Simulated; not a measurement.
## PtC (model cell, started as rocksalt type): phonon inputs changed

Which inputs matter for the phonons of PtC (model cell, started as rocksalt type), and which break the run?

Calculated with an electronic-structure code; DFT PBEsol, scalar-relativistic, plane waves, PAW.

The structure was built from a prototype and need not be the compound's stable phase.

## Step 1: Set-up

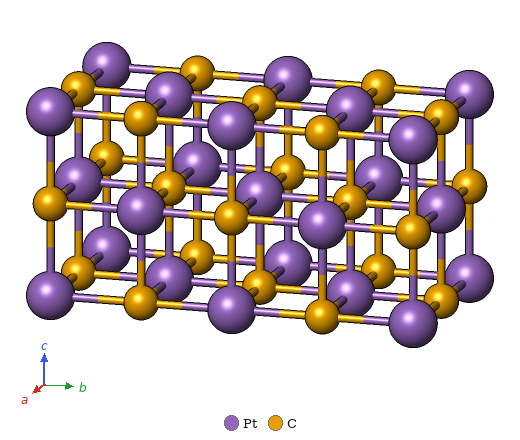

The starting structure, seen slightly off an axis (platinum purple, carbon orange). 1×2×1 cells are drawn. This picture shows the conventional cell, with its axes. Some periodic images of atoms are drawn too.

## Step 2: Zone-centre response

The cell comes from relaxations at this level that are not shown. The zone centre comes first: it holds the modes that light can see, as far as symmetry allows. No field response is asked, since the mesh shows no gap.

File input.yaml:

```yaml
crystal:
  lattice:
    - [0.0, 2.2083183167, 2.2083183167]
    - [2.2083183167, 0.0, 2.2083183167]
    - [2.2083183167, 2.2083183167, 0.0]
  atoms:
    - { symbol: Pt, position: [0.0, 0.0, 0.0] }
    - { symbol: C, position: [0.5, 0.5, 0.5] }
kpoints:
  mp_grid: { grid: [16, 16, 16] }
hamiltonian:
  xc: pbesol
scf:
  occupations: { method: methfessel_paxton, width: 0.2 }
output:
  eigenvalues: true
phonons:
  method: dfpt
```

On the command line:

```sh
$ dft run input.yaml --threads 4 --pin off --max-ram 7168MiB --backend cpu --events-out ev --progress --plain --runs-dir out
```

Numbers of over 12 decimals in the logs are rounded to 6 here.

Output:

```text
Engine: dft, aarch64-unknown-linux-gnu
Pseudopotentials: kind: paw
Pseudopotential: Pt, paw, valence charge 18, recommended cutoff 420 eV (normal), Pt.paw
Pseudopotential: C, paw, valence charge 4, recommended cutoff 420 eV (normal), C.paw
Functional definition: PBEsol
  exchange = pbesol_x
  correlation = pbesol_c
Crystal: 2 atoms, lattice volume = 21.538 Å³
Basis set: ecut = 420 eV, 411 PW (Γ), exchange–correlation on 48×48×48 points (8 copies of the dense FFT grid, shifted against one another)
Bands: 15, of which v1, the nominal top of the filled ones, is band 11 counted from 1 (10 counted from 0)
Symmetry: 48 space group operations
k-points: 349 of 4096 (irreducible under 8 space group operations, time reversal used)
Non-local potential: Pt, projectors of the file, l = 0: 3, l = 1: 2, l = 2: 2, l = 3: 1
Non-local potential: C, projectors of the file, l = 0: 2, l = 1: 2, l = 2: 1
PAW form: soft (Blöchl's): semilocal exchange-correlation on the pseudo side does not see the compensation charge
PAW frozen core: Pt, regenerated for the run's functional, and the local potential with it (the file was generated under x = pbe(κ = 0.804, μ = 0.219515), c = pbe(β = 0.066725))
PAW frozen core: C, regenerated for the run's functional, and the local potential with it (the file was generated under x = pbe(κ = 0.804, μ = 0.219515), c = pbe(β = 0.066725))
PAW one-centre angular grid: Pt, 590 points (default); XC on 64 Gauss nodes
PAW one-centre angular grid: C, 110 points (default); XC on 64 Gauss nodes
Initial density: superposition of atomic densities (neutral atoms: chi_scale 0, normalization atom), corrected by the library's trained network
Initial wavefunctions: pseudopotential atomic-orbital guess
Functional: x = pbesol(κ = 0.804, μ = 0.123457), c = pbesol(β = 0.046)
SCF iter   1: F=—  HF=-12627.701180 eV  |F-HF|=—  |Δ(HF+E_count)|=         —  Δρ=6.15e-3  dr2=5.46e-3  ethr=1.77e-3  ⟨swp⟩=4.1  Hψ=23359  notcnv=0
preconditioner: auto → none  [metal: Δε(μ)=0.054 eV  Ē_g=11.429 eV  σ=0.200 eV  W_gap=0.23  n_scr=8 (ndim 8)  ℏωp=29.9 eV  f_vac=0.000  D(μ)=0.79/eV (n_scr^D=8)  sad-step TF]
SCF iter   2: F=—  HF=-12627.700994 eV  |F-HF|=—  |Δ(HF+E_count)|=   1.86e-4  S|Δr|=    0.00e0  Δρ=3.58e-3  dr2=2.09e-3  ethr=2.48e-5  ⟨swp⟩=2.2  Hψ=9908  notcnv=0
SCF iter   3: F=—  HF=-12627.700333 eV  |F-HF|=—  |Δ(HF+E_count)|=   6.61e-4  S|Δr|=    0.00e0  Δρ=4.13e-4  dr2=2.57e-5  ethr=9.51e-6  ⟨swp⟩=2.0  Hψ=7505  notcnv=0
SCF iter   4: F=—  HF=-12627.700325 eV  |F-HF|=—  |Δ(HF+E_count)|=   8.72e-6  S|Δr|=    0.00e0  Δρ=7.75e-5  dr2=6.41e-7  ethr=1.17e-7  ⟨swp⟩=2.1  Hψ=7590  notcnv=0
SCF iter   5: F=—  HF=-12627.700322 eV  |F-HF|=—  |Δ(HF+E_count)|=   2.84e-6  S|Δr|=    0.00e0  Δρ=9.30e-6  dr2=1.11e-8  ethr=2.92e-9  ⟨swp⟩=2.2  Hψ=9000  notcnv=0
SCF iter   6: F=—  HF=-12627.700322 eV  |F-HF|=—  |Δ(HF+E_count)|=   2.82e-9  S|Δr|=    0.00e0  Δρ=1.06e-6  dr2=1.02e-10  ethr=5.03e-11  ⟨swp⟩=2.8  Hψ=9077  notcnv=0
SCF iter   7: F=-12627.700322 eV  HF=-12627.700322 eV  |F-HF|=3.64e-12  |Δ(HF+E_count)|=  1.82e-12  S|Δr|=    0.00e0  Δρ=7.17e-8  dr2=5.35e-13  ethr=1.00e-12  ⟨swp⟩=5.3  Hψ=21079  notcnv=0
SCF 1 converged in 7 iterations: F = -12627.700322 eV  dr2 = 5.35e-13
  greatest PAW one-centre occupation: 1.000 electrons in one spin orbital (limit 2), on the Pt atom at site 0 (counted from 0), in its partial waves of l = 0
DFPT response loops at Γ: preconditioner auto → Kerker (q_TF=auto, 2.738 Å⁻¹) (partly filled bands, converged f_vac=0.000); β = 1.00, the filter's whole step (`scf.mixing.beta` (0.50) is not read by the response loops under this deck's `scf.mixing.preconditioner`; to damp them name `kerker` or `kerker_dos`, under which they read `scf.mixing.beta`, and type it under 1.00, their step now; both keys bind the ground state too); Broyden in place of MSR1
SCF converged after 7 iterations
Stability not checked: this state was not tested for a lower state beside it, because cold or Methfessel-Paxton smearing, or corrected tetrahedra, fill the levels in a way that the test cannot read (fill_not_monotonic; see scf.lower_state_search)
Free energy (F): -12627.700322 eV
Harris-Foulkes:  -12627.700322 eV  (|F-HF|=3.64e-12)
Internal energy: -12627.702659 eV  (E = F + TS)
E sigma→0 (E₀):  -12627.700906 eV
Entropy (-TS):   0.002337 eV (1.168 meV/atom)
Fermi energy:    20.211744 eV
--- Per-component energies (eV) ---
  E_band       = -149.520598
  E_kinetic    = 723.682146
  E_local      = -1687.117283  (includes V_loc(G=0)·N_el)
  E_nonlocal   = 229.738965
  E_hartree    = 621.087471
  E_xc         = -307.337820
  E_vxc        = -360.857173  (∫ρ·V_xc dr)
  E_paw        = -9411.077919  (= ΣΔE_a)
  E_vpaw       = -297.142422  (= ΣTr[D̂ρ^β])
  E_aug_tail   = 0.000252  (compensation charges beyond the density's cutoff)
  E_ewald      = -2796.986553
  E_core_change = 0.308082  (= ΣΔE_core)
  E_smearing   = 0.002337  (= −TS)
  E_closure    = 0.000000  (closes the sum)
  Σ components = -12627.700322   (vs F -12627.700322, Δ=0.00e0)
--- Band table (eV; the first three rows and the last of 349) ---
  k-point 0: bands = [... 7 lower, 15.7870, 16.5033, 16.5033, 19.9577, 19.9577, 19.9577, 26.5215, 32.2341]
  k-point 1: bands = [... 7 lower, 15.7935, 16.3125, 16.3125, 19.8397, 20.2874, 20.2874, 26.7458, 32.3428]
  k-point 2: bands = [... 7 lower, 15.5280, 16.2103, 16.2103, 19.5747, 21.0797, 21.0797, 27.3157, 32.5414]
  k-point 348: bands = [... 7 lower, 13.9877, 18.5327, 19.0499, 19.0499, 20.3722, 21.0129, 29.5238, 32.2750]
--- Phonons (Γ-DFPT): 2 representative perturbations + reference, on 349 of 4096 k-points (Σ response iterations 7) ---
  k mesh reduced under 8 symmetry operations, with k and −k counted as one. Each operation leaves every solved perturbation unchanged. A smaller set is not used because it would not reduce the number of displacements times k-points to solve
  ASR residual: 3.221e-5 → 0.000e0 eV/Å²; symmetrization residual: 9.923e-7 eV/Å²
  ASR residual per site (eV/Å²): 2.53e-5 3.22e-5
  Γ frequencies (cm⁻¹): -543.74 -543.74 -543.74 0.00 0.00 0.00
  non-analytic LO–TO correction: not included (Born effective charges unavailable; polar crystals: no LO–TO splitting at Γ)
```

Run time: 7.4 s. Hardware: 4 threads of Arm Neoverse V2, shared host; peak memory 0.59 GiB.

This step gave:

```yaml
volume_per_atom: 10.77 Å³
gap_on_the_k_mesh: 0 eV
sum_rule_residual_before_enforcement: 3.22e-5 eV/Å²
point_group: m-3m
highest_optical_mode_at_the_zone_centre_no_lo_to_term: -543.7 cm⁻¹
lowest_optical_zone_centre_mode: -543.7 cm⁻¹
```

Patterns of degenerate modes are one choice out of their space. Modes at Γ, with each element's share of the kinetic energy (negative means imaginary):

| mode | frequency (cm⁻¹) | symmetry | Pt % | C % |
| --- | --- | --- | --- | --- |
| 1 | -543.7 | T1u | 6 | 94 |
| 2 | -543.7 | T1u | 6 | 94 |
| 3 | -543.7 | T1u | 6 | 94 |
| 4 | 0.0 | acoustic | 94 | 6 |
| 5 | 0.0 | acoustic | 94 | 6 |
| 6 | 0.0 | acoustic | 94 | 6 |

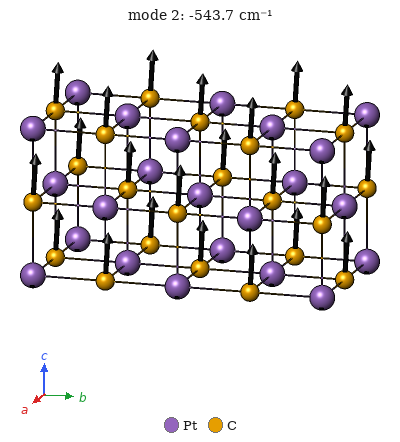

Displacement patterns of mode 2 at Γ; arrows are exaggerated. 1×2×1 conventional cells are drawn. Some periodic images of atoms are drawn too.

Before it was imposed, the acoustic sum rule was missed by 3.2e-5 eV/Å². Small misses are needed for a sound result but don't prove that mesh and cutoff are converged. The lowest optical mode is imaginary, 543.7i cm⁻¹, so the energy falls along it.

## Step 3: The dispersion

Stability and thermal properties need the whole zone. Linear response on a 4×4×4 q mesh gives force constants as far as a supercell of that size would.

input.yaml, as its differences from that of step 2:

```diff
@@ -18 +18,8 @@
   method: dfpt
+  qmesh: [4, 4, 4]
+  temperatures: { t_max: 1000, t_step: 50 }
+  qpath:
+    path:
+      - [[0.0, 0.0, 0.0], [0.5, 0.0, 0.5], [0.625, 0.25, 0.625]]
+      - [[0.375, 0.375, 0.75], [0.0, 0.0, 0.0], [0.5, 0.5, 0.5], [0.5, 0.25, 0.75], [0.5, 0.0, 0.5]]
+    npoints: 10
```

Output:

```text
[...]
Crystal: 2 atoms, lattice volume = 21.538 Å³
Basis set: ecut = 420 eV, 411 PW (Γ), exchange–correlation on 48×48×48 points (8 copies of the dense FFT grid, shifted against one another)
Bands: 15, of which v1, the nominal top of the filled ones, is band 11 counted from 1 (10 counted from 0)
Symmetry: 48 space group operations
k-points: 145 of 4096
[...]
SCF iter   1: F=—  HF=-12627.701187 eV  |F-HF|=—  |Δ(HF+E_count)|=         —  Δρ=6.15e-3  dr2=5.46e-3  ethr=1.77e-3  ⟨swp⟩=4.1  Hψ=9697  notcnv=0
[...]
SCF iter   7: F=-12627.700322 eV  HF=-12627.700322 eV  |F-HF|=1.82e-12  |Δ(HF+E_count)|=  1.27e-11  S|Δr|=    0.00e0  Δρ=6.93e-8  dr2=5.06e-13  ethr=1.00e-12  ⟨swp⟩=5.4  Hψ=8774  notcnv=0
SCF 1 converged in 7 iterations: F = -12627.700322 eV  dr2 = 5.06e-13
[...]
iter 1 solved again at ethr=1.78e-8 eV; its pass at ethr=3.10e-3 eV (dr2=3.91e-6 eV) is discarded
SCF iter   1: F=—  HF=-12627.700324 eV  |F-HF|=—  |Δ(HF+E_count)|=         —  Δρ=2.84e-7  dr2=8.86e-12  ethr=1.78e-8  ⟨swp⟩=3.1  Hψ=16100  notcnv=0
eigensolver tolerance schedule: the retry pair's looser diagonalisation over-reported the residual by 440943.76 of it (diagonalisation noise at an unbounded share of the residual, at the tolerance the schedule requests for it); recorded, not acted on — ethr = c·dr2/N_el stays at c = 1.0e-1
[...]
SCF iter   2: F=—  HF=-12627.700322 eV  |F-HF|=—  |Δ(HF+E_count)|=   2.66e-6  S|Δr|=    0.00e0  Δρ=1.51e-7  dr2=1.88e-12  ethr=1.00e-12  ⟨swp⟩=6.3  Hψ=9406  notcnv=0
SCF iter   3: F=-12627.700322 eV  HF=-12627.700322 eV  |F-HF|=0.00e0  |Δ(HF+E_count)|=  1.82e-12  S|Δr|=    0.00e0  Δρ=8.99e-8  dr2=6.39e-13  ethr=1.00e-12  ⟨swp⟩=1.0  Hψ=4934  notcnv=0
SCF 2 converged in 3 iterations: F = -12627.700322 eV  dr2 = 6.39e-13
phonons: the bands overlap, so this run is a metal and interpolates without the dipole-dipole term. If the crystal is really an insulator or semiconductor, its LO-TO splitting is missing
NSCF: frozen V_eff on 145 k-points
[...]
DFPT response loops at q = (0, 0, 0) (fractional): preconditioner auto → Kerker (q_TF=auto, 2.738 Å⁻¹) (partly filled bands, converged f_vac=0.000); β = 1.00, the filter's whole step (`scf.mixing.beta` (0.50) is not read by the response loops under this deck's `scf.mixing.preconditioner`; to damp them name `kerker` or `kerker_dos`, under which they read `scf.mixing.beta`, and type it under 1.00, their step now; both keys bind the ground state too); Broyden in place of MSR1
[...]
SCF converged after 7 iterations
[...]
Free energy (F): -12627.700322 eV
[...]
Internal energy: -12627.702659 eV  (E = F + TS)
E sigma→0 (E₀):  -12627.700906 eV
Entropy (-TS):   0.002337 eV (1.168 meV/atom)
Fermi energy:    20.211744 eV
[...]
--- Band table (eV; the first three rows and the last of 145) ---
  k-point 0: bands = [... 7 lower, 15.7870, 16.5033, 16.5033, 19.9577, 19.9577, 19.9577, 26.5215, 32.2341]
  k-point 1: bands = [... 7 lower, 15.7935, 16.3125, 16.3125, 19.8397, 20.2874, 20.2874, 26.7458, 32.3428]
  k-point 2: bands = [... 7 lower, 15.5280, 16.2103, 16.2103, 19.5747, 21.0797, 21.0797, 27.3157, 32.5414]
  k-point 144: bands = [... 7 lower, 13.9877, 18.5327, 19.0499, 19.0499, 20.3722, 21.0129, 29.5238, 32.2750]
--- Phonons (Γ-DFPT): 2 representative perturbations + reference (Σ response iterations 7) ---
  ASR residual: 2.867e-5 → 0.000e0 eV/Å²; symmetrization residual: 1.847e-6 eV/Å²
  ASR residual per site (eV/Å²): 1.57e-5 2.87e-5
  Γ frequencies (cm⁻¹): -543.74 -543.74 -543.74 0.00 0.00 0.00
--- Phonons (arbitrary-q DFPT): 8 irreducible q on the 4×4×4 mesh ---
  q = [0.0000, 0.0000, 0.0000] (star 1, of the zone-centre solve; hermiticity 3.00e-7, symmetrization 2.50e-12): -543.74 -543.74 -543.74 -0.00 0.00 0.00
  q = [0.0000, 0.0000, 0.2500] (star 8, 2 solved perturbations on 2176 of 4096 k-point pairs; hermiticity 1.49e-6, symmetrization 1.00e-12): -141.87 39.61 39.61 186.18 264.44 264.44
[...]
q = [0.0000, 0.2500, 0.2500] (star 6, 4 solved perturbations in 3616 linear systems a pass and spin channel, the states on 1160 of 4096 k-point pairs; hermiticity 2.83e-7, symmetrization 1.29e-13): -511.96 -511.96 31.24 31.24 94.09 407.58
[...]
sum rule: each row above includes the acoustic sum rule's correction from the zone centre's row sums; it moved no ω² by more than (0.81 cm⁻¹)²
  mesh force constants: q→R imaginary residual 1.13e-17; ASR residual 2.867e-5 → 0.000e0 eV/Å²; symmetrization residual 5.329e-15 eV/Å²
  interpolated dispersion: 62 rows × 6 modes
  density of states and harmonic sums: on the 24×24×24 q-mesh, interpolated from the force constants of a 4×4×4 supercell (no non-analytic term)
  largest difference from the sums on the solved wave vectors: F 8.39e-2 eV, S 1.34e-4 and C_V 5.01e-5 eV/K
  zero-point energy: 0.053147 eV/cell   skipped modes (ω ≤ 0): 708, of them read as no rigid motion or as one in doubt: 705 (1.598e0 modes/cell left out, lowest -543.74 cm⁻¹)   left out of the sums: 2.66e-1 of the cell's modes: C_V's classical limit lies that fraction below 3 k_B per atom; for a crystal, a wire or a layer, F and S can be off by more, and a phonons.interpolated_qmesh denser along its periods is the remedy for the sampling
```

The job ended after 4.1 min (4 threads; peak memory 3.2 GiB).

Numbers from this step:

- sum-rule residual before enforcement: 2.87e-5 eV/Å²
- lowest frequency on the path: -543.7 cm⁻¹
- highest frequency on the path or at a solved wavevector: 497.6 cm⁻¹
- lowest mode on the q mesh (acoustic modes at Γ apart): -543.7 cm⁻¹

Frequencies (cm⁻¹) solved at each irreducible wavevector; negative means imaginary. Frequencies by wavevector, by row:

| q in reciprocal lattice units | star | mode 1 | mode 2 | mode 3 | mode 4 | mode 5 | mode 6 |
| --- | --- | --- | --- | --- | --- | --- | --- |
| 0 0 0 | 1 | -543.7 | -543.7 | -543.7 | 0 | 0 | 0 |
| 0 0 0.25 | 8 | -141.9 | 39.6 | 39.6 | 186.2 | 264.4 | 264.4 |
| 0 0 -0.5 | 4 | 100.1 | 100.1 | 122.8 | 430.1 | 430.1 | 473.1 |
| 0 0.25 0.25 | 6 | -512 | -512 | 31.2 | 31.2 | 94.1 | 407.6 |
| 0 0.25 -0.5 | 24 | 56.1 | 77.1 | 87 | 240.8 | 323.6 | 331.3 |
| 0 0.25 -0.25 | 12 | -413.9 | 66 | 84.6 | 93.5 | 408.8 | 440.8 |
| 0 -0.5 -0.5 | 3 | -478.7 | -478.7 | -409.8 | -52.6 | -52.6 | 194.6 |
| 0.25 -0.5 -0.25 | 6 | -427 | -427 | 42.9 | 79.3 | 79.3 | 416.7 |

Symmetry leaves 8 wavevectors to solve. The lowest mode among them, the acoustic zeros apart, lies at Γ and is imaginary, 543.7i cm⁻¹, so the energy falls along it.

[end of part 1 of 2]

[Logs are printed without paths, hosts, clocks, repeated set-up lines and the standing remarks that a program may print on its own settings, such as how far it seeks lower states.]

[Hosts, paths, dates, database ids (printed as entryN), source tags and the programs' standing remarks are cut or masked in the printed files.]
